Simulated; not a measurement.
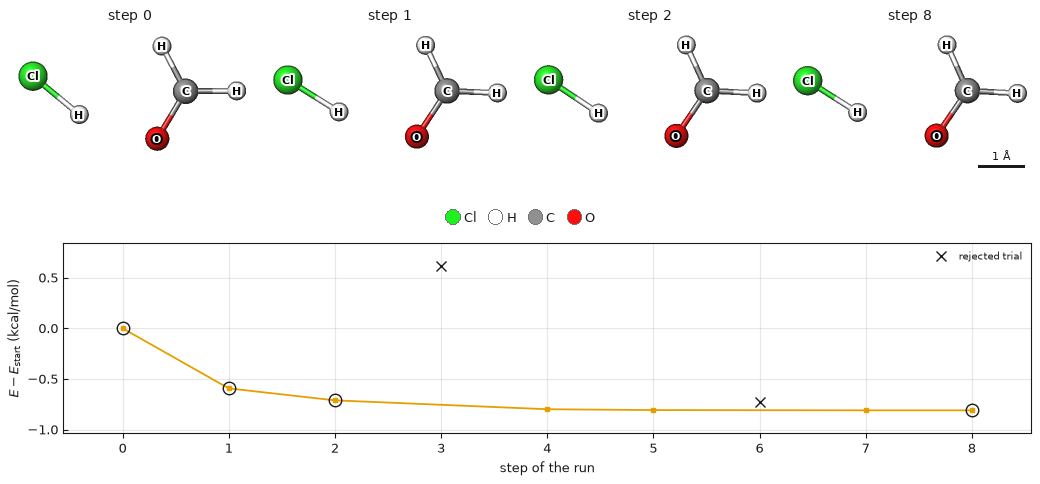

Frames of a relaxation of CH3ClO, marked on the history of the run. The picture is a ball-and-stick view, seen face on.

These are results of an electronic-structure code, RKS PBE0-D4/def2-TZVP, not measurements.

The input:
```yaml
crystal:
  periodic: [false, false, false]
  atoms:
    - {symbol: Cl, position_ang: [0.449970, 0.039266, -2.394318]}
    - {symbol: H, position_ang: [-0.424646, -0.059280, -1.403112]}
    - {symbol: C, position_ang: [0.002730, 0.006182, 0.954847]}
    - {symbol: O, position_ang: [-1.012276, -0.121183, 0.296297]}
    - {symbol: H, position_ang: [-0.025360, 0.006127, 2.079185]}
    - {symbol: H, position_ang: [1.009583, 0.128888, 0.467001]}
basis:
  gaussian: {orbitals: def2-TZVP}
hamiltonian: {xc: pbe0, dispersion: d4}
relax: {f_tol: 0.005, max_steps: 200}
```

Launched with:
```bash
dft run in.yaml --threads 2 --pin off --events-out ev --progress --plain --max-ram 5222MiB
```

### Describe the path.

The largest move after the best rigid fit is that of Cl1, 0.15 Å. Largest moves by element: Cl 0.15 Å, H 0.12 Å, O 0.07 Å, C 0.04 Å. Near-neighbour distances that change, for instance: C3–H5 1.125 → 1.104 Å, Cl1–H2 1.326 → 1.305 Å, C3–H6 1.126 → 1.105 Å, C3–O4 1.217 → 1.201 Å. After 6 accepted moves (8 points after the start) the energy has fallen by 0.81 kcal/mol. Largest force component: 1.1 eV/Å at the start, 0.00073 eV/Å at the end. The line search rejected the trial steps at points 3, 6 of the run, counted from 0. Cost: 13 s on 2 threads of Arm Neoverse V2, with other jobs on the host. From step 0 to 1: Cl1 moves most (0.14 Å), energy −0.59 kcal/mol. From step 1 to 2: H2 moves most (0.03 Å), energy −0.12 kcal/mol. From step 2 to 8: Cl1 moves most (0.03 Å), energy −0.10 kcal/mol.
